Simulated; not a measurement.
Run report: SnCl₄, molecular dynamics (part 1 of 3)

The run: molecular dynamics of SnCl₄. Method and program: RKS B3LYP-D4/def2-SVP.

It belongs to a series of runs on one base structure; here: dynamics from the start. Figures and captions count atoms from 1; the log counts them from 0 in places.

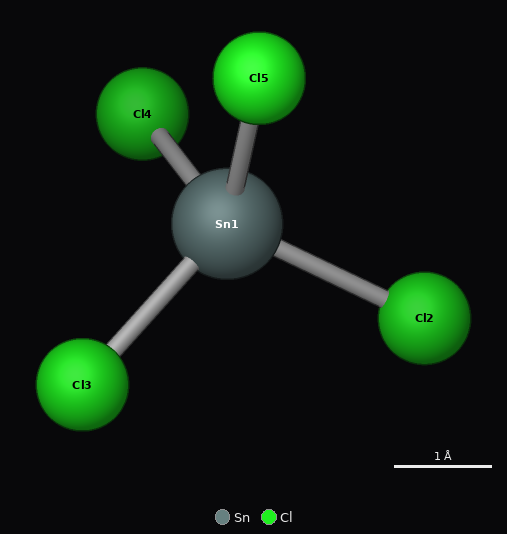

Figure 1. The input geometry (ball-and-stick view, seen at a tilt; atoms are numbered from 1 in the order of the input). Sticks mark near contacts.

## The input
```yaml
crystal:
  periodic: [false, false, false]
  atoms:
    - { symbol: Sn, position_ang: [0.000543, 0.0, 0.000548] }
    - { symbol: Cl, position_ang: [0.000161, 0.0, 2.334548] }
    - { symbol: Cl, position_ang: [2.201115, 0.0, -0.77727] }
    - { symbol: Cl, position_ang: [-1.09971, 1.905706, -0.777663] }
    - { symbol: Cl, position_ang: [-1.09971, -1.905706, -0.777663] }
basis:
  gaussian: { orbitals: def2-SVP }
hamiltonian:
  xc: b3lyp
  dispersion: d4
md:
  timestep: 2.0
  n_steps: 250
  ensemble: nvt_nose_hoover
  temperature: 500.0
  initial_velocities: maxwell_boltzmann
  seed: 272249
```

Hardware: 2 threads of Arm Neoverse V1, 24 GiB of memory available, shared host.

Launch command:
```bash
dft run input.yaml --threads 2 --pin off --max-ram 3072MiB --backend cpu --events-out ev --progress --plain --runs-dir out
```

## The program's output
```
Engine: dft, aarch64-unknown-linux-gnu
Functional definition: B3LYP
  parameter a0 = 0.2
  parameter ax = 0.72
  parameter ac = 0.81
  exchange = (1 - a0 - ax)*slater_x + ax*b88_x + a0*exact_x
  correlation = (1 - ac)*vwn_rpa_c + ac*lyp_c
1041 factors; integrals over basis functions are off by at most 2.9e-4 eV
mean field evaluation 1: about -55912.5463 eV, gradient 2.5e1 eV
mean field evaluation 2: about -55910.5063 eV, gradient 3.8e1 eV
mean field evaluation 4: about -55914.2485 eV, gradient 4.6e-1 eV
mean field evaluation 8: about -55914.2600 eV, gradient 6.3e-3 eV
mean field -55914.26002781 eV, -2054.8111559754 hartree, gradient 6.2e-6 eV, S^2 0.000000; 0 other end points of the search recorded, 0 dependent functions left out
the calculation of the forces begins
reference -55914.26028157 eV, -2054.8111653008 hartree; 45, 45 occupied and 53, 53 virtual orbitals, 1041 factors
md step     0: t =     0.00 fs  T =   500.0 K  F+E_penalty+E_count = -55914.65990666 eV  E_kin = 0.193890 eV  conserved = -55914.46601666 eV  (25 SCF iters)
these checks for a lower state are left out or cut short: starts, cluster_reference, orbital_swaps, neighbouring_geometries, increment
1041 factors; integrals over basis functions are off by at most 2.9e-4 eV
mean field evaluation 16: about -55914.2464 eV, gradient 1.0e0 eV
mean field -55914.25865704 eV, -2054.8111056006 hartree, gradient 2.0e-5 eV, S^2 0.000000; 0 other end points of the search recorded, 0 dependent functions left out
the calculation of the forces begins
reference -55914.25891085 eV, -2054.8111149278 hartree; 45, 45 occupied and 53, 53 virtual orbitals, 1041 factors
md step     1: t =     2.00 fs  T =   495.9 K  F+E_penalty+E_count = -55914.65830381 eV  E_kin = 0.192298 eV  conserved = -55914.46600624 eV  (26 SCF iters)
[... from here on the SCF iterations and repeated set-up lines of each step are left out, up to the last step ...]
md step     2: t =     4.00 fs  T =   483.7 K  F+E_penalty+E_count = -55914.65355409 eV  E_kin = 0.187574 eV  conserved = -55914.46598157 eV  (26 SCF iters)
md step     3: t =     6.00 fs  T =   464.4 K  F+E_penalty+E_count = -55914.64603864 eV  E_kin = 0.180102 eV  conserved = -55914.46594502 eV  (27 SCF iters)
md step     4: t =     8.00 fs  T =   439.6 K  F+E_penalty+E_count = -55914.63632853 eV  E_kin = 0.170454 eV  conserved = -55914.46589995 eV  (27 SCF iters)
md step     5: t =    10.00 fs  T =   410.9 K  F+E_penalty+E_count = -55914.62513322 eV  E_kin = 0.159340 eV  conserved = -55914.46585000 eV  (27 SCF iters)
md step     6: t =    12.00 fs  T =   380.5 K  F+E_penalty+E_count = -55914.61324029 eV  E_kin = 0.147549 eV  conserved = -55914.46579947 eV  (27 SCF iters)
md step     7: t =    14.00 fs  T =   350.4 K  F+E_penalty+E_count = -55914.60144872 eV  E_kin = 0.135879 eV  conserved = -55914.46575251 eV  (27 SCF iters)
md step     8: t =    16.00 fs  T =   322.5 K  F+E_penalty+E_count = -55914.59050239 eV  E_kin = 0.125072 eV  conserved = -55914.46571287 eV  (29 SCF iters)
md step     9: t =    18.00 fs  T =   298.5 K  F+E_penalty+E_count = -55914.58102911 eV  E_kin = 0.115754 eV  conserved = -55914.46568368 eV  (28 SCF iters)
md step    10: t =    20.00 fs  T =   279.5 K  F+E_penalty+E_count = -55914.57349070 eV  E_kin = 0.108387 eV  conserved = -55914.46566725 eV  (22 SCF iters)
md step    11: t =    22.00 fs  T =   266.2 K  F+E_penalty+E_count = -55914.56814880 eV  E_kin = 0.103231 eV  conserved = -55914.46566436 eV  (22 SCF iters)
md step    12: t =    24.00 fs  T =   258.8 K  F+E_penalty+E_count = -55914.56505079 eV  E_kin = 0.100339 eV  conserved = -55914.46567464 eV  (22 SCF iters)
md step    13: t =    26.00 fs  T =   256.7 K  F+E_penalty+E_count = -55914.56403545 eV  E_kin = 0.099553 eV  conserved = -55914.46569630 eV  (27 SCF iters)
md step    14: t =    28.00 fs  T =   259.3 K  F+E_penalty+E_count = -55914.56475829 eV  E_kin = 0.100538 eV  conserved = -55914.46572696 eV  (29 SCF iters)
md step    15: t =    30.00 fs  T =   265.1 K  F+E_penalty+E_count = -55914.56673040 eV  E_kin = 0.102811 eV  conserved = -55914.46576339 eV  (28 SCF iters)
md step    16: t =    32.00 fs  T =   272.8 K  F+E_penalty+E_count = -55914.56936787 eV  E_kin = 0.105798 eV  conserved = -55914.46580223 eV  (28 SCF iters)
md step    17: t =    34.00 fs  T =   280.8 K  F+E_penalty+E_count = -55914.57204443 eV  E_kin = 0.108877 eV  conserved = -55914.46584017 eV  (27 SCF iters)
md step    18: t =    36.00 fs  T =   287.4 K  F+E_penalty+E_count = -55914.57414319 eV  E_kin = 0.111436 eV  conserved = -55914.46587448 eV  (24 SCF iters)
md step    19: t =    38.00 fs  T =   291.2 K  F+E_penalty+E_count = -55914.57510258 eV  E_kin = 0.112913 eV  conserved = -55914.46590272 eV  (27 SCF iters)
md step    20: t =    40.00 fs  T =   291.0 K  F+E_penalty+E_count = -55914.57445547 eV  E_kin = 0.112836 eV  conserved = -55914.46592298 eV  (27 SCF iters)
md step    21: t =    42.00 fs  T =   285.9 K  F+E_penalty+E_count = -55914.57186001 eV  E_kin = 0.110858 eV  conserved = -55914.46593394 eV  (27 SCF iters)
md step    22: t =    44.00 fs  T =   275.3 K  F+E_penalty+E_count = -55914.56712212 eV  E_kin = 0.106773 eV  conserved = -55914.46593477 eV  (27 SCF iters)
md step    23: t =    46.00 fs  T =   259.3 K  F+E_penalty+E_count = -55914.56021021 eV  E_kin = 0.100536 eV  conserved = -55914.46592505 eV  (27 SCF iters)
md step    24: t =    48.00 fs  T =   237.9 K  F+E_penalty+E_count = -55914.55126218 eV  E_kin = 0.092271 eV  conserved = -55914.46590492 eV  (27 SCF iters)
md step    25: t =    50.00 fs  T =   212.1 K  F+E_penalty+E_count = -55914.54058398 eV  E_kin = 0.082264 eV  conserved = -55914.46587488 eV  (27 SCF iters)
md step    26: t =    52.00 fs  T =   183.0 K  F+E_penalty+E_count = -55914.52863967 eV  E_kin = 0.070963 eV  conserved = -55914.46583653 eV  (28 SCF iters)
md step    27: t =    54.00 fs  T =   152.0 K  F+E_penalty+E_count = -55914.51602920 eV  E_kin = 0.058948 eV  conserved = -55914.46579188 eV  (28 SCF iters)
md step    28: t =    56.00 fs  T =   121.0 K  F+E_penalty+E_count = -55914.50345497 eV  E_kin = 0.046904 eV  conserved = -55914.46574389 eV  (29 SCF iters)
md step    29: t =    58.00 fs  T =    91.7 K  F+E_penalty+E_count = -55914.49167483 eV  E_kin = 0.035577 eV  conserved = -55914.46569632 eV  (28 SCF iters)
md step    30: t =    60.00 fs  T =    66.3 K  F+E_penalty+E_count = -55914.48144320 eV  E_kin = 0.025713 eV  conserved = -55914.46565340 eV  (28 SCF iters)
md step    31: t =    62.00 fs  T =    46.4 K  F+E_penalty+E_count = -55914.47344430 eV  E_kin = 0.017998 eV  conserved = -55914.46561951 eV  (21 SCF iters)
md step    32: t =    64.00 fs  T =    33.5 K  F+E_penalty+E_count = -55914.46822369 eV  E_kin = 0.012988 eV  conserved = -55914.46559856 eV  (22 SCF iters)
md step    33: t =    66.00 fs  T =    28.5 K  F+E_penalty+E_count = -55914.46612660 eV  E_kin = 0.011055 eV  conserved = -55914.46559344 eV  (19 SCF iters)
md step    34: t =    68.00 fs  T =    31.8 K  F+E_penalty+E_count = -55914.46725214 eV  E_kin = 0.012334 eV  conserved = -55914.46560529 eV  (22 SCF iters)
md step    35: t =    70.00 fs  T =    43.1 K  F+E_penalty+E_count = -55914.47143134 eV  E_kin = 0.016703 eV  conserved = -55914.46563357 eV  (22 SCF iters)
md step    36: t =    72.00 fs  T =    61.3 K  F+E_penalty+E_count = -55914.47823313 eV  E_kin = 0.023787 eV  conserved = -55914.46567573 eV  (21 SCF iters)
md step    37: t =    74.00 fs  T =    85.1 K  F+E_penalty+E_count = -55914.48700007 eV  E_kin = 0.032981 eV  conserved = -55914.46572759 eV  (24 SCF iters)
md step    38: t =    76.00 fs  T =   112.2 K  F+E_penalty+E_count = -55914.49690944 eV  E_kin = 0.043514 eV  conserved = -55914.46578386 eV  (28 SCF iters)
md step    39: t =    78.00 fs  T =   140.6 K  F+E_penalty+E_count = -55914.50705278 eV  E_kin = 0.054514 eV  conserved = -55914.46583876 eV  (28 SCF iters)
md step    40: t =    80.00 fs  T =   167.9 K  F+E_penalty+E_count = -55914.51652448 eV  E_kin = 0.065097 eV  conserved = -55914.46588668 eV  (28 SCF iters)
md step    41: t =    82.00 fs  T =   192.0 K  F+E_penalty+E_count = -55914.52450953 eV  E_kin = 0.074452 eV  conserved = -55914.46592280 eV  (28 SCF iters)
md step    42: t =    84.00 fs  T =   211.2 K  F+E_penalty+E_count = -55914.53036177 eV  E_kin = 0.081914 eV  conserved = -55914.46594348 eV  (27 SCF iters)
md step    43: t =    86.00 fs  T =   224.4 K  F+E_penalty+E_count = -55914.53366515 eV  E_kin = 0.087035 eV  conserved = -55914.46594634 eV  (27 SCF iters)
md step    44: t =    88.00 fs  T =   231.1 K  F+E_penalty+E_count = -55914.53427443 eV  E_kin = 0.089622 eV  conserved = -55914.46593095 eV  (27 SCF iters)
md step    45: t =    90.00 fs  T =   231.5 K  F+E_penalty+E_count = -55914.53233010 eV  E_kin = 0.089761 eV  conserved = -55914.46589832 eV  (27 SCF iters)
md step    46: t =    92.00 fs  T =   226.5 K  F+E_penalty+E_count = -55914.52824809 eV  E_kin = 0.087813 eV  conserved = -55914.46585117 eV  (27 SCF iters)
md step    47: t =    94.00 fs  T =   217.6 K  F+E_penalty+E_count = -55914.52268294 eV  E_kin = 0.084383 eV  conserved = -55914.46579376 eV  (27 SCF iters)
md step    48: t =    96.00 fs  T =   207.0 K  F+E_penalty+E_count = -55914.51646649 eV  E_kin = 0.080268 eV  conserved = -55914.46573149 eV  (27 SCF iters)
md step    49: t =    98.00 fs  T =   197.0 K  F+E_penalty+E_count = -55914.51052675 eV  E_kin = 0.076379 eV  conserved = -55914.46567047 eV  (29 SCF iters)
md step    50: t =   100.00 fs  T =   189.9 K  F+E_penalty+E_count = -55914.50579380 eV  E_kin = 0.073653 eV  conserved = -55914.46561694 eV  (28 SCF iters)
md step    51: t =   102.00 fs  T =   188.1 K  F+E_penalty+E_count = -55914.50310230 eV  E_kin = 0.072955 eV  conserved = -55914.46557638 eV  (28 SCF iters)
md step    52: t =   104.00 fs  T =   193.4 K  F+E_penalty+E_count = -55914.50310222 eV  E_kin = 0.074994 eV  conserved = -55914.46555278 eV  (29 SCF iters)
md step    53: t =   106.00 fs  T =   206.9 K  F+E_penalty+E_count = -55914.50618890 eV  E_kin = 0.080241 eV  conserved = -55914.46554838 eV  (22 SCF iters)
md step    54: t =   108.00 fs  T =   229.2 K  F+E_penalty+E_count = -55914.51246135 eV  E_kin = 0.088890 eV  conserved = -55914.46556315 eV  (21 SCF iters)
md step    55: t =   110.00 fs  T =   260.0 K  F+E_penalty+E_count = -55914.52171420 eV  E_kin = 0.100834 eV  conserved = -55914.46559460 eV  (24 SCF iters)
md step    56: t =   112.00 fs  T =   298.3 K  F+E_penalty+E_count = -55914.53346430 eV  E_kin = 0.115681 eV  conserved = -55914.46563876 eV  (28 SCF iters)
md step    57: t =   114.00 fs  T =   342.5 K  F+E_penalty+E_count = -55914.54700496 eV  E_kin = 0.132802 eV  conserved = -55914.46569056 eV  (29 SCF iters)
md step    58: t =   116.00 fs  T =   390.4 K  F+E_penalty+E_count = -55914.56147957 eV  E_kin = 0.151391 eV  conserved = -55914.46574448 eV  (27 SCF iters)
md step    59: t =   118.00 fs  T =   439.8 K  F+E_penalty+E_count = -55914.57596348 eV  E_kin = 0.170542 eV  conserved = -55914.46579560 eV  (27 SCF iters)
md step    60: t =   120.00 fs  T =   488.2 K  F+E_penalty+E_count = -55914.58954256 eV  E_kin = 0.189324 eV  conserved = -55914.46583988 eV  (27 SCF iters)
md step    61: t =   122.00 fs  T =   533.4 K  F+E_penalty+E_count = -55914.60138103 eV  E_kin = 0.206851 eV  conserved = -55914.46587440 eV  (27 SCF iters)
md step    62: t =   124.00 fs  T =   573.4 K  F+E_penalty+E_count = -55914.61077399 eV  E_kin = 0.222336 eV  conserved = -55914.46589758 eV  (27 SCF iters)
md step    63: t =   126.00 fs  T =   606.4 K  F+E_penalty+E_count = -55914.61718289 eV  E_kin = 0.235140 eV  conserved = -55914.46590846 eV  (27 SCF iters)
md step    64: t =   128.00 fs  T =   631.3 K  F+E_penalty+E_count = -55914.62025764 eV  E_kin = 0.244795 eV  conserved = -55914.46590702 eV  (27 SCF iters)
md step    65: t =   130.00 fs  T =   647.4 K  F+E_penalty+E_count = -55914.61984731 eV  E_kin = 0.251031 eV  conserved = -55914.46589359 eV  (27 SCF iters)
md step    66: t =   132.00 fs  T =   654.5 K  F+E_penalty+E_count = -55914.61600383 eV  E_kin = 0.253785 eV  conserved = -55914.46586840 eV  (27 SCF iters)
md step    67: t =   134.00 fs  T =   653.0 K  F+E_penalty+E_count = -55914.60898189 eV  E_kin = 0.253209 eV  conserved = -55914.46583208 eV  (28 SCF iters)
md step    68: t =   136.00 fs  T =   643.8 K  F+E_penalty+E_count = -55914.59923321 eV  E_kin = 0.249670 eV  conserved = -55914.46578558 eV  (27 SCF iters)
md step    69: t =   138.00 fs  T =   628.6 K  F+E_penalty+E_count = -55914.58739370 eV  E_kin = 0.243741 eV  conserved = -55914.46573027 eV  (28 SCF iters)
md step    70: t =   140.00 fs  T =   609.1 K  F+E_penalty+E_count = -55914.57425989 eV  E_kin = 0.236180 eV  conserved = -55914.46566873 eV  (27 SCF iters)
md step    71: t =   142.00 fs  T =   587.7 K  F+E_penalty+E_count = -55914.56074891 eV  E_kin = 0.227888 eV  conserved = -55914.46560467 eV  (26 SCF iters)
md step    72: t =   144.00 fs  T =   567.0 K  F+E_penalty+E_count = -55914.54783947 eV  E_kin = 0.219852 eV  conserved = -55914.46554252 eV  (27 SCF iters)
md step    73: t =   146.00 fs  T =   549.4 K  F+E_penalty+E_count = -55914.53649522 eV  E_kin = 0.213063 eV  conserved = -55914.46548799 eV  (24 SCF iters)
md step    74: t =   148.00 fs  T =   537.5 K  F+E_penalty+E_count = -55914.52757235 eV  E_kin = 0.208421 eV  conserved = -55914.46544700 eV  (28 SCF iters)
md step    75: t =   150.00 fs  T =   532.9 K  F+E_penalty+E_count = -55914.52172237 eV  E_kin = 0.206632 eV  conserved = -55914.46542492 eV  (28 SCF iters)
md step    76: t =   152.00 fs  T =   536.7 K  F+E_penalty+E_count = -55914.51930312 eV  E_kin = 0.208112 eV  conserved = -55914.46542551 eV  (28 SCF iters)
md step    77: t =   154.00 fs  T =   549.1 K  F+E_penalty+E_count = -55914.52031360 eV  E_kin = 0.212919 eV  conserved = -55914.46545037 eV  (27 SCF iters)
md step    78: t =   156.00 fs  T =   569.2 K  F+E_penalty+E_count = -55914.52436499 eV  E_kin = 0.220713 eV  conserved = -55914.46549808 eV  (27 SCF iters)
md step    79: t =   158.00 fs  T =   595.1 K  F+E_penalty+E_count = -55914.53069668 eV  E_kin = 0.230768 eV  conserved = -55914.46556433 eV  (28 SCF iters)
md step    80: t =   160.00 fs  T =   624.1 K  F+E_penalty+E_count = -55914.53823804 eV  E_kin = 0.242029 eV  conserved = -55914.46564306 eV  (27 SCF iters)
md step    81: t =   162.00 fs  T =   653.0 K  F+E_penalty+E_count = -55914.54570596 eV  E_kin = 0.253205 eV  conserved = -55914.46572626 eV  (27 SCF iters)
md step    82: t =   164.00 fs  T =   678.0 K  F+E_penalty+E_count = -55914.55172927 eV  E_kin = 0.262898 eV  conserved = -55914.46580557 eV  (28 SCF iters)
md step    83: t =   166.00 fs  T =   695.6 K  F+E_penalty+E_count = -55914.55498250 eV  E_kin = 0.269741 eV  conserved = -55914.46587328 eV  (27 SCF iters)
md step    84: t =   168.00 fs  T =   702.8 K  F+E_penalty+E_count = -55914.55431494 eV  E_kin = 0.272529 eV  conserved = -55914.46592262 eV  (27 SCF iters)
md step    85: t =   170.00 fs  T =   697.2 K  F+E_penalty+E_count = -55914.54886437 eV  E_kin = 0.270347 eV  conserved = -55914.46594827 eV  (27 SCF iters)
md step    86: t =   172.00 fs  T =   677.4 K  F+E_penalty+E_count = -55914.53814698 eV  E_kin = 0.262665 eV  conserved = -55914.46594671 eV  (27 SCF iters)
md step    87: t =   174.00 fs  T =   643.2 K  F+E_penalty+E_count = -55914.52211770 eV  E_kin = 0.249401 eV  conserved = -55914.46591645 eV  (27 SCF iters)
md step    88: t =   176.00 fs  T =   595.6 K  F+E_penalty+E_count = -55914.50119738 eV  E_kin = 0.230956 eV  conserved = -55914.46585839 eV  (27 SCF iters)
md step    89: t =   178.00 fs  T =   536.9 K  F+E_penalty+E_count = -55914.47626250 eV  E_kin = 0.208198 eV  conserved = -55914.46577552 eV  (27 SCF iters)
md step    90: t =   180.00 fs  T =   470.4 K  F+E_penalty+E_count = -55914.44859570 eV  E_kin = 0.182414 eV  conserved = -55914.46567341 eV  (27 SCF iters)
md step    91: t =   182.00 fs  T =   400.3 K  F+E_penalty+E_count = -55914.41979467 eV  E_kin = 0.155215 eV  conserved = -55914.46556052 eV  (25 SCF iters)
md step    92: t =   184.00 fs  T =   331.1 K  F+E_penalty+E_count = -55914.39163934 eV  E_kin = 0.128400 eV  conserved = -55914.46544691 eV  (27 SCF iters)
md step    93: t =   186.00 fs  T =   267.6 K  F+E_penalty+E_count = -55914.36592827 eV  E_kin = 0.103788 eV  conserved = -55914.46534406 eV  (28 SCF iters)
md step    94: t =   188.00 fs  T =   214.2 K  F+E_penalty+E_count = -55914.34429746 eV  E_kin = 0.083043 eV  conserved = -55914.46526297 eV  (29 SCF iters)
md step    95: t =   190.00 fs  T =   174.1 K  F+E_penalty+E_count = -55914.32804571 eV  E_kin = 0.067500 eV  conserved = -55914.46521244 eV  (22 SCF iters)
md step    96: t =   192.00 fs  T =   149.6 K  F+E_penalty+E_count = -55914.31799334 eV  E_kin = 0.058023 eV  conserved = -55914.46519830 eV  (22 SCF iters)
md step    97: t =   194.00 fs  T =   141.6 K  F+E_penalty+E_count = -55914.31439398 eV  E_kin = 0.054917 eV  conserved = -55914.46522090 eV  (23 SCF iters)
md step    98: t =   196.00 fs  T =   149.4 K  F+E_penalty+E_count = -55914.31691959 eV  E_kin = 0.057917 eV  conserved = -55914.46527596 eV  (22 SCF iters)
md step    99: t =   198.00 fs  T =   170.8 K  F+E_penalty+E_count = -55914.32471680 eV  E_kin = 0.066229 eV  conserved = -55914.46535577 eV  (28 SCF iters)
md step   100: t =   200.00 fs  T =   202.8 K  F+E_penalty+E_count = -55914.33652286 eV  E_kin = 0.078648 eV  conserved = -55914.46545030 eV  (28 SCF iters)
md step   101: t =   202.00 fs  T =   241.6 K  F+E_penalty+E_count = -55914.35082000 eV  E_kin = 0.093698 eV  conserved = -55914.46554868 eV  (28 SCF iters)
md step   102: t =   204.00 fs  T =   283.1 K  F+E_penalty+E_count = -55914.36600288 eV  E_kin = 0.109799 eV  conserved = -55914.46564111 eV  (27 SCF iters)
md step   103: t =   206.00 fs  T =   323.4 K  F+E_penalty+E_count = -55914.38053415 eV  E_kin = 0.125419 eV  conserved = -55914.46571967 eV  (27 SCF iters)
md step   104: t =   208.00 fs  T =   359.0 K  F+E_penalty+E_count = -55914.39307312 eV  E_kin = 0.139204 eV  conserved = -55914.46577918 eV  (27 SCF iters)
md step   105: t =   210.00 fs  T =   387.0 K  F+E_penalty+E_count = -55914.40256835 eV  E_kin = 0.150073 eV  conserved = -55914.46581634 eV  (27 SCF iters)
```

Time and hardware: the B3LYP-D4/def2-SVP dynamics run behind this (5 atoms in its input) took 12 min on 2 threads of Arm Neoverse V1. The machine was shared, and the program was a development build.
